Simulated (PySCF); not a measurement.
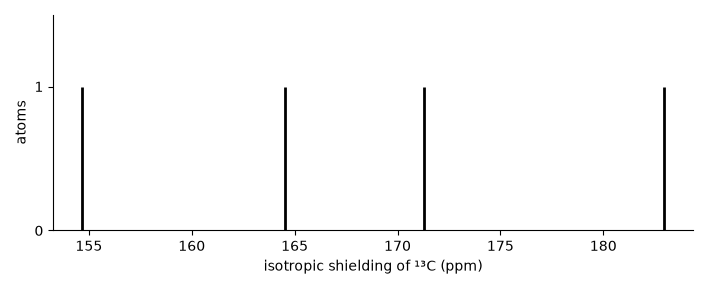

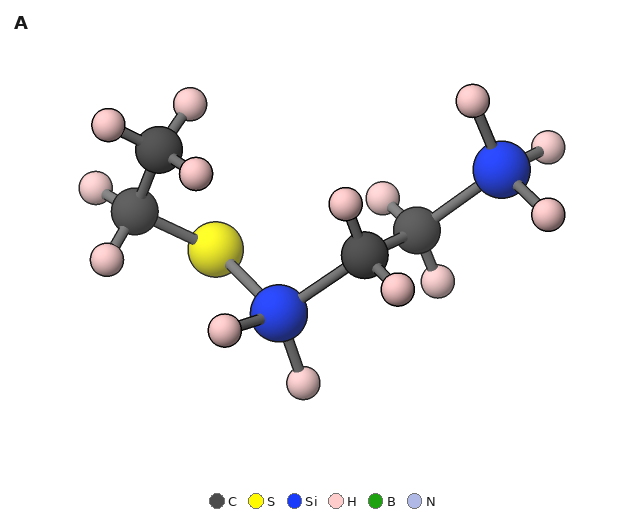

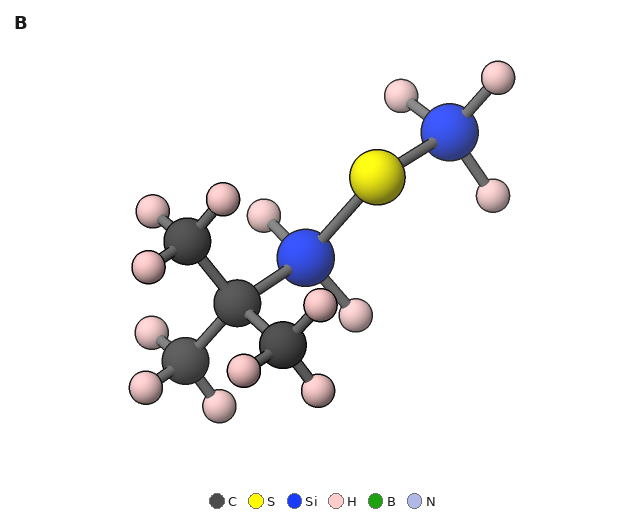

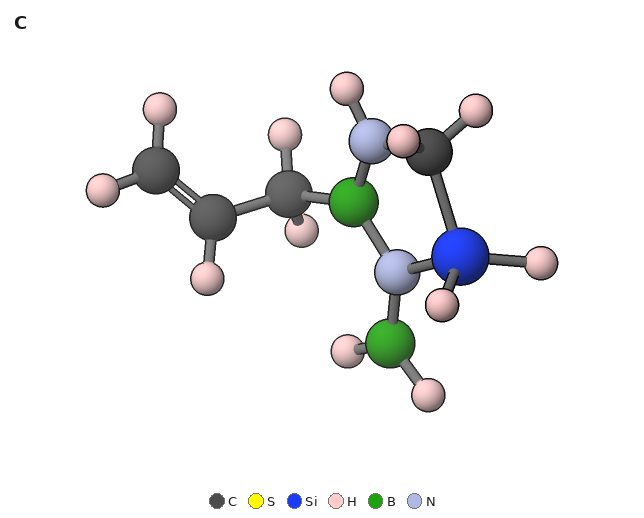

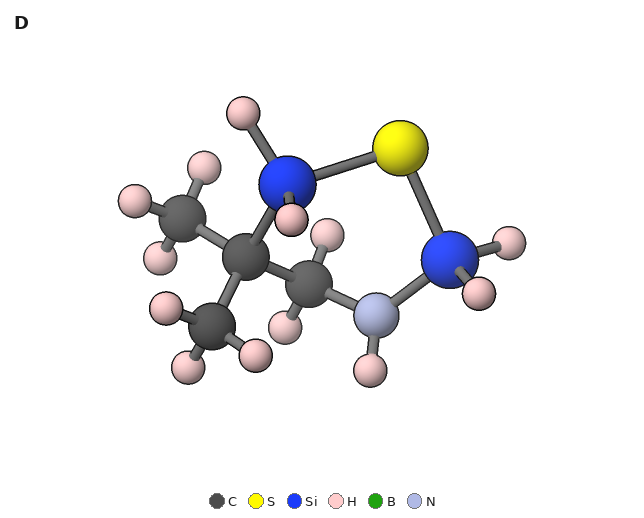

The sticks are computed shieldings of one of the molecules, for one fixed geometry (GFN2-xTB) with near-equal lines merged to their mean. Low shielding means a high chemical shift. Method: GIAO PBE0/pcSseg-1 NMR shielding, non-relativistic, gas phase (PySCF 2.14.0).

Question: Match the spectrum to a structure.

Answer: A, `CCS[SiH2]CC[SiH3]`. Its 4 C atoms give lines at 154.7, 164.5, 171.3, 182.9 ppm.

The geometry is semi-empirical. Around B, Si such bond lengths and angles can be off by a tenth of an ångström or more and by several degrees, and values that hang on the shape move with them.

Cost: 4 timed runs behind this (PBE0/pcSseg-1 NMR shielding; inputs of 21 atoms) took 66 to 80 s of wall time each, on one thread of Arm Neoverse N1. The hosts were shared with other jobs.
